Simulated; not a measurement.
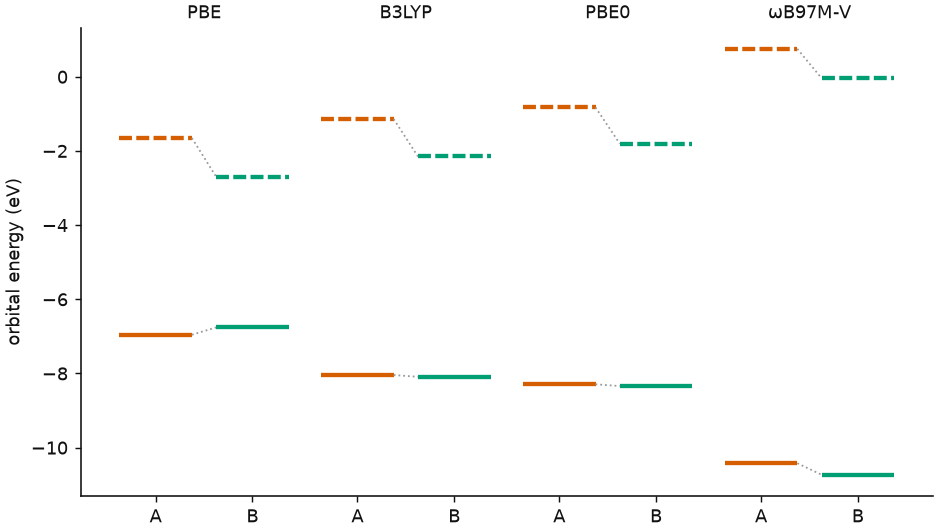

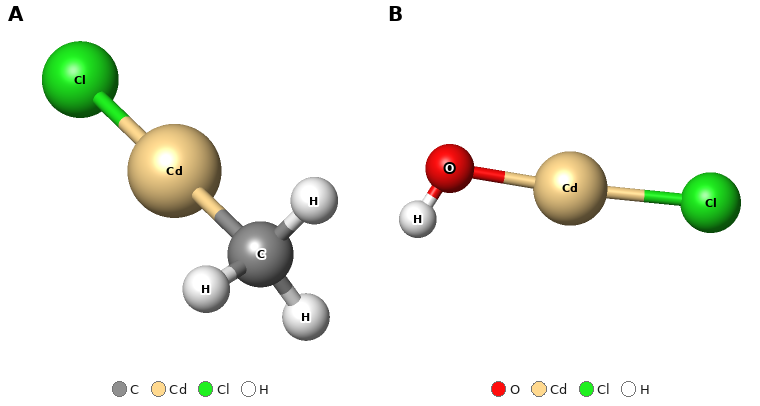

One change: A, CH₃CdCl (SMILES [CH3][Cd][Cl]), becomes B, CdHOCl (SMILES [OH][Cd][Cl]). CH₃ on Cd is replaced by OH. HOMO (solid) and LUMO (dashed) computed in def2-TZVPP at PBE0-D4/def2-TZVP geometries, both minima by their frequencies, gas phase. Empty levels above zero depend strongly on the basis.

Q: What does the change do to HOMO and LUMO?

A: PBE: the HOMO rises by 0.20 eV, the LUMO falls by 1.04 eV, and the separation goes from 5.31 to 4.06 eV. B3LYP: the HOMO falls by 0.05 eV, the LUMO falls by 1.01 eV, and the separation goes from 6.90 to 5.94 eV. PBE0: the HOMO falls by 0.05 eV, the LUMO falls by 0.98 eV, and the separation goes from 7.47 to 6.54 eV. ωB97M-V: the HOMO falls by 0.31 eV, the LUMO falls by 0.79 eV, and the separation goes from 11.17 to 10.69 eV.

Q: Do the functionals agree on the effect?

A: Not on every direction; the HOMO shift lies between −0.31 and 0.20 eV and the LUMO shift between −1.04 and −0.79 eV, while the separations themselves differ by up to 6.6 eV between functionals.

Caveats: core potentials past krypton.
